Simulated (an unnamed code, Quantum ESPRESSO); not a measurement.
# honeycomb BP, 1 layer in an electric field, part 3 of 6

Aim: how honeycomb BP, 1 layer screens a field along its normal, and what the field does to its bands.

Quantum ESPRESSO 7.5; plane-wave DFT, RPBE, GBRV ultrasoft pseudopotentials made under PBE; geometry and cross-check by the unnamed code with PAW datasets.

So far. Step 3 (Ground state: no field): The run needed 10 iterations to bring the estimated error under 1e-09 Ry. Step 4 (Electrostatic potential): The vacuum is flat to 0.1 meV/Å, so its level is well defined. Inside the slab the curve depends on the local part of the pseudopotentials; only the vacuum level has a meaning of its own.

## Step 5: Band structure: no field

A bands run reads the converged density and follows the path given under K_POINTS.

f0.bands.in

```
&control
  prefix = 'f0.bands'
  outdir = './out'
  pseudo_dir = './pseudo'
  calculation = 'bands'
  tefield = .true.
  dipfield = .true.
/
&system
  ibrav = 0
  nat = 2
  ntyp = 2
  ecutwfc = 40
  ecutrho = 200
  input_dft = 'rpbe'
  occupations = 'smearing'
  smearing = 'fd'
  degauss = 0.004
  edir = 3
  emaxpos = 0.97
  eopreg = 0.04
  eamp = 0.0
  nbnd = 10
/
&electrons
  conv_thr = 1e-07
  mixing_beta = 0.4
  electron_maxstep = 120
  mixing_mode = 'local-TF'
/
ATOMIC_SPECIES
  P   30.9738  p_pbe_v1.5.uspp.F.UPF
  B   10.8100  b_pbe_v1.4.uspp.F.UPF
CELL_PARAMETERS angstrom
  3.21398541805985 0.00000000000000 0.00000000000000
  -1.60699270902992 2.78339301943258 0.00000000000000
  0.00000000000000 0.00000000000000 17.00000000000000
ATOMIC_POSITIONS crystal
  P   0.666666666667 0.333333333333 0.500000006271
  B   0.333333333333 0.666666666667 0.499999993729
K_POINTS crystal_b
4
  0.0000000000 0.0000000000 0.0000000000 14
  0.5000000000 0.0000000000 0.0000000000 14
  0.3333333333 0.3333333333 0.0000000000 14
  0.0000000000 0.0000000000 0.0000000000 1
```

Run with:

```sh
$ cp -r out/f0.save out/f0.bands.save
$ cp out/f0.xml out/f0.bands.xml
$ OMP_NUM_THREADS=1 mpirun -n 2 pw.x -nk 2 -in f0.bands.in > f0.bands.out
```

Output:

```text
[banner, memory and clock lines left out]
Program PWSCF v.7.5 starts

          URL

     Presently no symmetry can be used with electric field

     IMPORTANT: XC functional enforced from input :
     Exchange-correlation= RPBE
                           (   1   4  44   4   0   0   0)
     Any further DFT definition will be discarded
     Please, verify this is what you really want

     Atomic positions and unit cell read from directory:
     ./out/f0.bands.save/

     G-vector sticks info

     bravais-lattice index     =            0
     lattice parameter (alat)  =       6.0736  a.u.
     unit-cell volume          =    1026.2755 (a.u.)^3
     number of atoms/cell      =            2
     number of atomic types    =            2
     number of electrons       =         8.00
     number of Kohn-Sham states=           10
     kinetic-energy cutoff     =      40.0000  Ry
     charge density cutoff     =     200.0000  Ry
     Exchange-correlation= RPBE
                           (   1   4  44   4   0   0   0)

     celldm(1)=   6.073552  celldm(2)=   0.000000  celldm(3)=   0.000000
     celldm(4)=   0.000000  celldm(5)=   0.000000  celldm(6)=   0.000000

     crystal axes: (cart. coord. in units of alat)
               a(1) = (   1.000000   0.000000   0.000000 )
               a(2) = (  -0.500000   0.866025   0.000000 )
               a(3) = (   0.000000   0.000000   5.289383 )

     reciprocal axes: (cart. coord. in units 2 pi/alat)
               b(1) = (  1.000000  0.577350 -0.000000 )
               b(2) = (  0.000000  1.154701  0.000000 )
               b(3) = (  0.000000 -0.000000  0.189058 )

     PseudoPot. # 1 for P  read from file:
     ./pseudo/p_pbe_v1.5.uspp.F.UPF
     Pseudo is Ultrasoft + core correction, Zval =  5.0
     Generated by new atomic code, or converted to UPF format
     Using radial grid of  903 points,  6 beta functions with:
                l(1) =   0
                l(2) =   0
                l(3) =   1
                l(4) =   1
                l(5) =   2
                l(6) =   2
     Q(r) pseudized with  8 coefficients,  rinner =    1.300   1.300   1.300
                                                       1.300   1.300

     PseudoPot. # 2 for B  read from file:
     ./pseudo/b_pbe_v1.4.uspp.F.UPF
     Pseudo is Ultrasoft + core correction, Zval =  3.0
     Generated by new atomic code, or converted to UPF format
     Using radial grid of  781 points,  4 beta functions with:
                l(1) =   0
                l(2) =   0
                l(3) =   1
                l(4) =   1
     Q(r) pseudized with  8 coefficients,  rinner =    1.100   1.100   1.100

     atomic species   valence    mass     pseudopotential
     P                 5.00    30.97380     P ( 1.00)
     B                 3.00    10.81000     B ( 1.00)

     No symmetry found

   Cartesian axes

     site n.     atom                  positions (alat units)
         1        P      tau(   1) = (   0.5000000   0.2886751   2.6446916  )
         2        B      tau(   2) = (  -0.0000000   0.5773503   2.6446915  )

     number of k points=    43  Fermi-Dirac smearing, width (Ry)=  0.0040
                       cart. coord. in units 2pi/alat
        k(    1) = (   0.0000000   0.0000000   0.0000000), wk =   0.0465116
        k(    2) = (   0.0357143   0.0206197   0.0000000), wk =   0.0465116
        k(    3) = (   0.0714286   0.0412393   0.0000000), wk =   0.0465116
        k(    4) = (   0.1071429   0.0618590   0.0000000), wk =   0.0465116
        k(    5) = (   0.1428571   0.0824786   0.0000000), wk =   0.0465116
        k(    6) = (   0.1785714   0.1030983   0.0000000), wk =   0.0465116
        k(    7) = (   0.2142857   0.1237179   0.0000000), wk =   0.0465116
        k(    8) = (   0.2500000   0.1443376   0.0000000), wk =   0.0465116
        k(    9) = (   0.2857143   0.1649572   0.0000000), wk =   0.0465116
        k(   10) = (   0.3214286   0.1855769   0.0000000), wk =   0.0465116
        k(   11) = (   0.3571429   0.2061965   0.0000000), wk =   0.0465116
        k(   12) = (   0.3928571   0.2268162   0.0000000), wk =   0.0465116
        k(   13) = (   0.4285714   0.2474358   0.0000000), wk =   0.0465116
        k(   14) = (   0.4642857   0.2680555   0.0000000), wk =   0.0465116
        k(   15) = (   0.5000000   0.2886751   0.0000000), wk =   0.0465116
        k(   16) = (   0.4880952   0.3092948   0.0000000), wk =   0.0465116
        k(   17) = (   0.4761905   0.3299144   0.0000000), wk =   0.0465116
        k(   18) = (   0.4642857   0.3505341   0.0000000), wk =   0.0465116
        k(   19) = (   0.4523810   0.3711537   0.0000000), wk =   0.0465116
        k(   20) = (   0.4404762   0.3917734   0.0000000), wk =   0.0465116
        k(   21) = (   0.4285714   0.4123930   0.0000000), wk =   0.0465116
        k(   22) = (   0.4166667   0.4330127   0.0000000), wk =   0.0465116
        k(   23) = (   0.4047619   0.4536324   0.0000000), wk =   0.0465116
        k(   24) = (   0.3928571   0.4742520   0.0000000), wk =   0.0465116
        k(   25) = (   0.3809524   0.4948717   0.0000000), wk =   0.0465116
        k(   26) = (   0.3690476   0.5154913   0.0000000), wk =   0.0465116
        k(   27) = (   0.3571429   0.5361110   0.0000000), wk =   0.0465116
        k(   28) = (   0.3452381   0.5567306   0.0000000), wk =   0.0465116
        k(   29) = (   0.3333333   0.5773503   0.0000000), wk =   0.0465116
        k(   30) = (   0.3095238   0.5361110   0.0000000), wk =   0.0465116
        k(   31) = (   0.2857143   0.4948717   0.0000000), wk =   0.0465116
        k(   32) = (   0.2619048   0.4536324   0.0000000), wk =   0.0465116
        k(   33) = (   0.2380952   0.4123930   0.0000000), wk =   0.0465116
        k(   34) = (   0.2142857   0.3711537   0.0000000), wk =   0.0465116
        k(   35) = (   0.1904762   0.3299144   0.0000000), wk =   0.0465116
        k(   36) = (   0.1666667   0.2886751   0.0000000), wk =   0.0465116
        k(   37) = (   0.1428571   0.2474358   0.0000000), wk =   0.0465116
        k(   38) = (   0.1190476   0.2061965   0.0000000), wk =   0.0465116
        k(   39) = (   0.0952381   0.1649572   0.0000000), wk =   0.0465116
        k(   40) = (   0.0714286   0.1237179   0.0000000), wk =   0.0465116
        k(   41) = (   0.0476190   0.0824786   0.0000000), wk =   0.0465116
        k(   42) = (   0.0238095   0.0412393   0.0000000), wk =   0.0465116
        k(   43) = (   0.0000000   0.0000000   0.0000000), wk =   0.0465116

     Dense  grid:    49123 G-vectors     FFT dimensions: (  27,  27, 150)

     Smooth grid:    35133 G-vectors     FFT dimensions: (  25,  25, 135)

     The potential is recalculated from file :
     ./out/f0.bands.save/charge-density

     negative rho (up, down):  1.366E-04 0.000E+00

     Adding external electric field

     Computed dipole along edir(3) :
        Dipole               -0.0000 Ry au,         -0.0000 Debye
        Dipole field         -0.0000 Ry au,

        Potential amp.        0.0000 Ry
        Total length         30.8403 bohr

     Starting wfcs are    8 randomized atomic wfcs +    2 random wfcs

     Band Structure Calculation
     Davidson diagonalization with overlap

     ethr =  1.25E-09,  avg # of iterations = 76.4

     End of band structure calculation

          k = 0.0000 0.0000 0.0000 (  4361 PWs)   bands (ev):

   -16.5667  -7.0033  -4.5735  -4.5735   0.8086   1.7594   1.7594   1.8688
     2.1643   2.7507

          k = 0.0357 0.0206 0.0000 (  4339 PWs)   bands (ev):

   -16.5474  -6.9823  -4.6780  -4.6131   0.8311   1.7193   1.8404   1.8930
     2.1965   2.8507

          k = 0.0714 0.0412 0.0000 (  4339 PWs)   bands (ev):

   -16.4894  -6.9195  -4.9734  -4.7255   0.8972   1.6180   1.9656   2.0765
     2.2809   3.1296

          k = 0.1071 0.0619 0.0000 (  4357 PWs)   bands (ev):

   -16.3931  -6.8151  -5.4174  -4.8941   0.9995   1.4858   2.0865   2.4097
     2.4507   3.5343

          k = 0.1429 0.0825 0.0000 (  4367 PWs)   bands (ev):

   -16.2590  -6.6695  -5.9633  -5.0989   1.0908   1.3846   2.2552   2.5844
     2.9421   3.9973

          k = 0.1786 0.1031 0.0000 (  4359 PWs)   bands (ev):

   -16.0879  -6.5718  -6.4837  -5.3209   1.0182   1.4802   2.4701   2.8065
     3.5303   3.6250

          k = 0.2143 0.1237 0.0000 (  4361 PWs)   bands (ev):

   -15.8809  -7.2137  -6.2586  -5.5453   0.8503   1.7150   2.7063   2.9768
     3.0769   4.1981

          k = 0.2500 0.1443 0.0000 (  4383 PWs)   bands (ev):

   -15.6399  -7.8673  -5.9961  -5.7606   0.6724   2.0131   2.2339   3.0688
     3.3958   4.9308

          k = 0.2857 0.1650 0.0000 (  4375 PWs)   bands (ev):

   -15.3675  -8.5160  -5.9586  -5.6988   0.5039   1.5480   2.3611   3.4244
     3.7630   5.2906

          k = 0.3214 0.1856 0.0000 (  4382 PWs)   bands (ev):

   -15.0683  -9.1459  -6.1334  -5.3710   0.3532   0.8749   2.7551   3.8308
     4.1783   5.6892

          k = 0.3571 0.2062 0.0000 (  4390 PWs)   bands (ev):

   -14.7496  -9.7424  -6.2809  -5.0201   0.2252   0.2327   3.1915   4.2838
     4.6407   6.1273

          k = 0.3929 0.2268 0.0000 (  4384 PWs)   bands (ev):

   -14.4252 -10.2872  -6.3982  -4.6599  -0.3592   0.1229   3.6653   4.7808
     5.1479   6.5949

          k = 0.4286 0.2474 0.0000 (  4404 PWs)   bands (ev):

   -14.1212 -10.7507  -6.4832  -4.3176  -0.8695   0.0486   4.1652   5.3179
     5.6890   6.5596

          k = 0.4643 0.2681 0.0000 (  4404 PWs)   bands (ev):

   -13.8868 -11.0817  -6.5347  -4.0483  -1.2406   0.0035   4.6544   5.8856
     6.0263   6.4265

          k = 0.5000 0.2887 0.0000 (  4428 PWs)   bands (ev):

   -13.7945 -11.2062  -6.5520  -3.9403  -1.3827  -0.0116   4.9360   5.8216
     6.3675   6.6174

          k = 0.4881 0.3093 0.0000 (  4416 PWs)   bands (ev):

   -13.7893 -11.2018  -6.5895  -3.9333  -1.3835   0.0389   4.9411   5.8288
     6.3335   6.6253

          k = 0.4762 0.3299 0.0000 (  4406 PWs)   bands (ev):

   -13.7735 -11.1885  -6.6984  -3.9124  -1.3863   0.1868   4.9564   5.8503
     6.2193   6.6492

          k = 0.4643 0.3505 0.0000 (  4410 PWs)   bands (ev):

   -13.7473 -11.1667  -6.8686  -3.8776  -1.3917   0.4218   4.9815   5.8859
     6.0085   6.6894

          k = 0.4524 0.3712 0.0000 (  4390 PWs)   bands (ev):

   -13.7113 -11.1368  -7.0865  -3.8292  -1.4011   0.7307   5.0155   5.7184
     5.9353   6.7461

          k = 0.4405 0.3918 0.0000 (  4382 PWs)   bands (ev):

   -13.6659 -11.0996  -7.3381  -3.7672  -1.4164   1.0989   5.0574   5.3899
     5.9979   6.8191

          k = 0.4286 0.4124 0.0000 (  4394 PWs)   bands (ev):

   -13.6119 -11.0562  -7.6099  -3.6921  -1.4397   1.5131   5.0561   5.1059
     6.0729   6.9086

          k = 0.4167 0.4330 0.0000 (  4410 PWs)   bands (ev):

   -13.5506 -11.0082  -7.8899  -3.6043  -1.4736   1.9607   4.7374   5.1591
     6.1588   7.0143

          k = 0.4048 0.4536 0.0000 (  4410 PWs)   bands (ev):

   -13.4833 -10.9579  -8.1669  -3.5047  -1.5206   2.4292   4.4465   5.2152
     6.2533   7.1363

          k = 0.3929 0.4743 0.0000 (  4410 PWs)   bands (ev):

   -13.4125 -10.9086  -8.4300  -3.3946  -1.5828   2.9045   4.1918   5.2727
     6.3529   7.2746

          k = 0.3810 0.4949 0.0000 (  4418 PWs)   bands (ev):

   -13.3411 -10.8646  -8.6676  -3.2762  -1.6606   3.3674   3.9795   5.3329
     6.4512   7.4290

          k = 0.3690 0.5155 0.0000 (  4422 PWs)   bands (ev):

   -13.2734 -10.8307  -8.8674  -3.1541  -1.7519   3.7884   3.8136   5.4018
     6.5386   7.5643

          k = 0.3571 0.5361 0.0000 (  4426 PWs)   bands (ev):

   -13.2152 -10.8111  -9.0172  -3.0368  -1.8487   3.6960   4.1226   5.4903
     6.6045   7.5817

          k = 0.3452 0.5567 0.0000 (  4416 PWs)   bands (ev):

   -13.1738 -10.8058  -9.1080  -2.9424  -1.9323   3.6268   4.3237   5.5906
     6.6499   7.5880

          k = 0.3333 0.5774 0.0000 (  4398 PWs)   bands (ev):

   -13.1581 -10.8070  -9.1374  -2.9027  -1.9690   3.6044   4.3841   5.6408
     6.6773   7.6252

          k = 0.3095 0.5361 0.0000 (  4422 PWs)   bands (ev):

   -13.2343 -10.7697  -9.0377  -3.0749  -1.8018   3.6864   4.2223   5.4401
     6.3764   7.4684

          k = 0.2857 0.4949 0.0000 (  4412 PWs)   bands (ev):

   -13.4659 -10.6014  -8.7905  -3.4633  -1.4085   3.8769   3.9070   5.0152
     5.7635   6.6941

          k = 0.2619 0.4536 0.0000 (  4408 PWs)   bands (ev):

   -13.8084 -10.2901  -8.4529  -3.9219  -0.9085   3.4637   4.2133   4.5060
     5.1822   6.0061

          k = 0.2381 0.4124 0.0000 (  4408 PWs)   bands (ev):

   -14.2010  -9.8682  -8.0566  -4.3930  -0.3395   3.0385   3.9606   4.4680
     4.6871   5.4922

          k = 0.2143 0.3712 0.0000 (  4404 PWs)   bands (ev):

   -14.6017  -9.3657  -7.6206  -4.8502   0.2848   2.6328   3.4208   4.2621
     4.3136   4.8743

          k = 0.1905 0.3299 0.0000 (  4390 PWs)   bands (ev):

   -14.9863  -8.8028  -7.1596  -5.2786   0.9562   2.2651   2.9179   3.8774
     3.8850   4.3211

          k = 0.1667 0.2887 0.0000 (  4362 PWs)   bands (ev):

   -15.3409  -8.1941  -6.6876  -5.6688   1.6664   1.9463   2.4698   3.4282
     3.5418   3.8344

          k = 0.1429 0.2474 0.0000 (  4358 PWs)   bands (ev):

   -15.6574  -7.5528  -6.2206  -6.0149   1.6796   2.0914   2.4044   3.0235
     3.2232   3.4153

          k = 0.1190 0.2062 0.0000 (  4356 PWs)   bands (ev):

   -15.9306  -6.8943  -6.3126  -5.7766   1.4547   1.8047   2.6702   2.9242
     3.0610   3.1612

          k = 0.0952 0.1650 0.0000 (  4358 PWs)   bands (ev):

   -16.1574  -6.5591  -6.2395  -5.3758   1.2505   1.6377   2.3837   2.6482
     2.7577   3.8962

          k = 0.0714 0.1237 0.0000 (  4356 PWs)   bands (ev):

   -16.3356  -6.7526  -5.6203  -5.0390   1.0680   1.5894   2.1590   2.3860
     2.5020   3.8341

          k = 0.0476 0.0825 0.0000 (  4355 PWs)   bands (ev):

   -16.4637  -6.8916  -5.0867  -4.7847   0.9268   1.6289   1.9979   2.1082
     2.3192   3.2617

          k = 0.0238 0.0412 0.0000 (  4337 PWs)   bands (ev):

   -16.5409  -6.9753  -4.7113  -4.6269   0.8386   1.7113   1.8620   1.9011
     2.2066   2.8838

          k = 0.0000 0.0000 0.0000 (  4361 PWs)   bands (ev):

   -16.5667  -7.0033  -4.5735  -4.5735   0.8086   1.7594   1.7594   1.8688
     2.1643   2.7507

     XML data file, pseudopotentials, collected wavefunctions

Note: The following floating-point exceptions are signalling: IEEE_UNDERFLOW_FLAG IEEE_DENORMAL
Note: The following floating-point exceptions are signalling: IEEE_UNDERFLOW_FLAG IEEE_DENORMAL
```

Band numbers count within the set of bands kept for display. The electronic bands at the labelled points (eV, zero at the highest filled level of the SCF mesh; v1 is the highest filled band, c1 the lowest empty one):

```csv
point,v3,v2,v1,c1,c2,c3,c4
Γ,-4.10,-1.67,-1.67,3.71,4.66,4.66,4.77
M,-8.30,-3.65,-1.04,1.52,2.89,7.84,8.72
K,-7.90,-6.23,0.00,0.93,6.51,7.29,8.54
Γ,-4.10,-1.67,-1.67,3.71,4.66,4.66,4.77
```

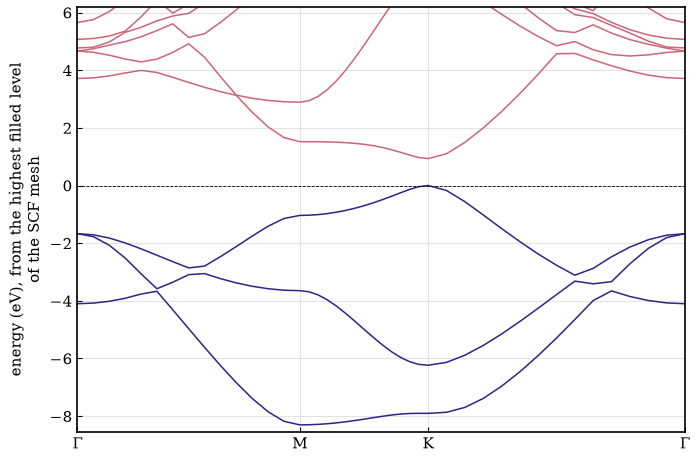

Electronic bands along the path; lines of filled and empty bands in two colours.

Along this path the valence top lies at K and the conduction bottom at K.

## Step 6: SCF with pw.x: field 0.1 V/Å

eamp is the field in Hartree atomic units (1 a.u. = 51.42 V/Å). With dipfield on, it is the field in the vacuum beside an isolated sheet. The run starts from the density of the one before.

f1.in

```
&control
  prefix = 'f1'
  outdir = './out'
  pseudo_dir = './pseudo'
  calculation = 'scf'
  tprnfor = .true.
  tefield = .true.
  dipfield = .true.
/
&system
  ibrav = 0
  nat = 2
  ntyp = 2
  ecutwfc = 40
  ecutrho = 200
  input_dft = 'rpbe'
  occupations = 'smearing'
  smearing = 'fd'
  degauss = 0.004
  edir = 3
  emaxpos = 0.97
  eopreg = 0.04
  eamp = 0.00194469
/
&electrons
  conv_thr = 1e-09
  mixing_beta = 0.4
  electron_maxstep = 120
  mixing_mode = 'plain'
  startingpot = 'file'
/
ATOMIC_SPECIES
  P   30.9738  p_pbe_v1.5.uspp.F.UPF
  B   10.8100  b_pbe_v1.4.uspp.F.UPF
CELL_PARAMETERS angstrom
  3.21398541805985 0.00000000000000 0.00000000000000
  -1.60699270902992 2.78339301943258 0.00000000000000
  0.00000000000000 0.00000000000000 17.00000000000000
ATOMIC_POSITIONS crystal
  P   0.666666666667 0.333333333333 0.500000006271
  B   0.333333333333 0.666666666667 0.499999993729
K_POINTS automatic
  12 12 1 0 0 0
```

Run with:

```sh
$ cp -r out/f0.save out/f1.save
$ OMP_NUM_THREADS=1 mpirun -n 2 pw.x -nk 2 -in f1.in > f1.out
```

Output:

```text
[banner, memory and clock lines left out]
Program PWSCF v.7.5 starts
[...]
number of electrons       =         8.00
     number of Kohn-Sham states=            8
     kinetic-energy cutoff     =      40.0000  Ry
     charge density cutoff     =     200.0000  Ry
[...]
number of k points=    74  Fermi-Dirac smearing, width (Ry)=  0.0040
[...]
Dense  grid:    49123 G-vectors     FFT dimensions: (  27,  27, 150)
[...]
The initial density is read from file :
[...]
negative rho (up, down):  1.366E-04 0.000E+00
[...]
Starting wfcs are    8 randomized atomic wfcs
[...]
negative rho (up, down):  1.368E-04 0.000E+00
[...]
estimated scf accuracy    <       0.00051675 Ry
[...]
negative rho (up, down):  1.370E-04 0.000E+00
[...]
estimated scf accuracy    <       0.00016575 Ry
[...]
negative rho (up, down):  1.371E-04 0.000E+00
[...]
estimated scf accuracy    <       0.00000112 Ry
[...]
negative rho (up, down):  1.368E-04 0.000E+00
[...]
estimated scf accuracy    <       0.00000126 Ry
[...]
negative rho (up, down):  1.367E-04 0.000E+00
[...]
estimated scf accuracy    <       0.00000007 Ry
[...]
negative rho (up, down):  1.366E-04 0.000E+00
[...]
estimated scf accuracy    <       0.00000008 Ry
[...]
negative rho (up, down):  1.366E-04 0.000E+00
[...]
estimated scf accuracy    <          1.2E-09 Ry
[...]
negative rho (up, down):  1.366E-04 0.000E+00
[...]
estimated scf accuracy    <          2.1E-09 Ry
[...]
negative rho (up, down):  1.365E-04 0.000E+00
[...]
Computed dipole along edir(3) :
        Dipole                0.0248 Ry au,          0.0631 Debye
        Dipole field          0.0003 Ry au,
        E field amplitude [Ha a.u.]:  1.9447E-03
        Potential amp.        0.1012 Ry
        Total length         30.8403 bohr
[...]
the Fermi energy is    -2.4220 ev
!    total energy              =     -21.94997505 Ry
     estimated scf accuracy    <          1.1E-11 Ry
     smearing contrib. (-TS)   =      -0.00000040 Ry
     internal energy E=F+TS    =     -21.94997464 Ry
[...]
one-electron contribution =    -100.72957068 Ry
     hartree contribution      =      51.48194904 Ry
     xc contribution           =      -8.89457693 Ry
     ewald contribution        =      36.19231294 Ry
     electric field correction =      -0.00008901 Ry
     convergence has been achieved in   9 iterations
     negative rho (up, down):  1.365E-04 0.000E+00
[...]
Total force =     0.000088     Total SCF correction =     0.000008
[...]
```

Numbers from this step:

| Property | Result |
| --- | --- |
| free energy | -298.6446 eV |
| Fermi energy | -2.422 eV |
| dipole along the normal | 0.01314 e·Å |
| valence top, on the run's zero | -2.889 eV |
| conduction bottom, on the run's zero | -1.955 eV |

The dipole goes from -0.0000 to 0.0131 e Å, 0.1314 e Å per V/Å.

## Step 7: Potential by pp.x

f1.pot.in

```
&inputpp
  prefix = 'f1'
  outdir = './out'
  filplot = 'f1.pot.dat'
  plot_num = 11
/
```

Run with:

```sh
$ OMP_NUM_THREADS=1 mpirun -n 2 pp.x -in f1.pot.in > f1.pot.out
```

This step gave:

- slope of the potential above: 0.1000 eV/Å
- upper vacuum line continued to the top atoms, over the valence top: 4.927 eV
- slope of the potential below: 0.09998 eV/Å
- lower vacuum line continued to the bottom atoms, over the valence top: 5.193 eV

The slope in the vacuum is 0.100 eV/Å for an applied 0.10 V/Å, as it should be.

(Continued in part 4 of 6.)

[Logs are printed without paths, hosts, clocks, repeated set-up lines and the standing remarks that a program may print on its own settings, such as how far it seeks lower states.]

[Hosts, paths, dates, database ids (printed as entryN), source tags and the programs' standing remarks are cut or masked in the printed files.]

[Maps of the electrostatic potential energy from the unnamed code leave out the sawtooth potential of an applied field or a dipole correction, so their vacuum need not be flat; planar profiles and work functions include it.]
